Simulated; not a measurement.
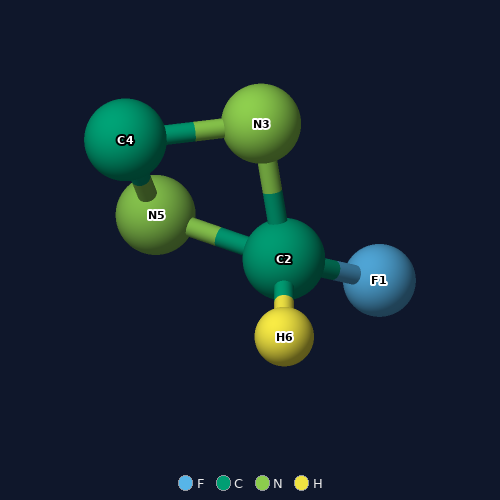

The system is C₂HFN₂ (SMILES FC1N=C=N1) with the probe Cu+; the picture shows it without the atoms that are moved over the map. The probe is moved over the plane through the molecule's long axis and the normal of its main plane. First axis: x of the probe's Cu atom. Second axis: z of the probe's Cu atom. Nothing is relaxed (molecule and probe rigid). The scan uses an 11 × 9 grid. At 19 points there is no value (left out of the scan, as a rule where atoms come close). All energies are given in kcal/mol relative to the lowest grid point. Energies and slopes of some neighbouring points disagree (a jump in structure or state, or too coarse a mesh). Theory: RKS PBE-D4/def2-SVP.

Range: x of the probe's Cu atom from −5.25 to 5.25 Å; z of the probe's Cu atom from −4.20 to 4.20 Å.

> What will the energy surface look like?

The lowest grid point is at x of the probe's Cu atom = −3.15 Å, z of the probe's Cu atom = −1.05 Å [nearest 1 C at 1.89 Å]. The highest grid point, x of the probe's Cu atom = 1.05 Å, z of the probe's Cu atom = −4.20 Å [nearest 1 H at 2.72 Å], lies 75 kcal/mol above the lowest.

| z of the probe's Cu atom ↓, x of the probe's Cu atom → | −5.25 | −4.20 | −3.15 | −2.10 | −1.05 | 0.00 | 1.05 | 2.10 | 3.15 | 4.20 | 5.25 |
| --- | --- | --- | --- | --- | --- | --- | --- | --- | --- | --- | --- |
| 4.20 | 65 | 65 | 64 | 63 | 63 | 64 | 65 | 66 | 67 | 67 | 67 |
| 3.15 | 64 | 61 | 57 | 54 | 53 | 54 | 57 | 61 | 64 | 67 | 67 |
| 2.10 | 61 | 52 | 39 | 30 | 30 | 37 | 45 | 49 | 55 | 64 | 67 |
| 1.05 | 56 | 38 | 7 | – | – | – | – | – | 75 | 60 | 67 |
| 0.00 | 54 | 28 | – | – | – | – | – | – | – | 58 | 67 |
| −1.05 | 56 | 35 | 0 | – | – | – | – | – | 65 | 62 | 68 |
| −2.10 | 61 | 50 | 33 | 28 | 56 | – | – | 73 | 66 | 69 | 70 |
| −3.15 | 65 | 62 | 58 | 58 | 65 | 72 | 74 | 73 | 73 | 72 | 71 |
| −4.20 | 67 | 67 | 68 | 69 | 72 | 75 | 75 | 75 | 74 | 72 | 71 |

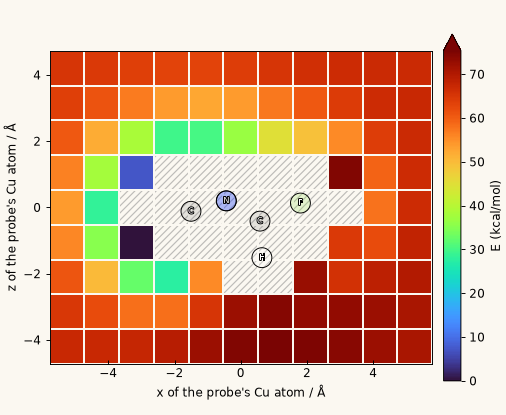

In the figure: one coloured cell a grid point, labelled circles for the molecule's atoms, projected on the plane, one colour for all values above the top of the scale, hatched blanks where no value was computed.

The whole map (80 points run) took 9.8 min on 1 thread of Arm Neoverse V2 (shared host).
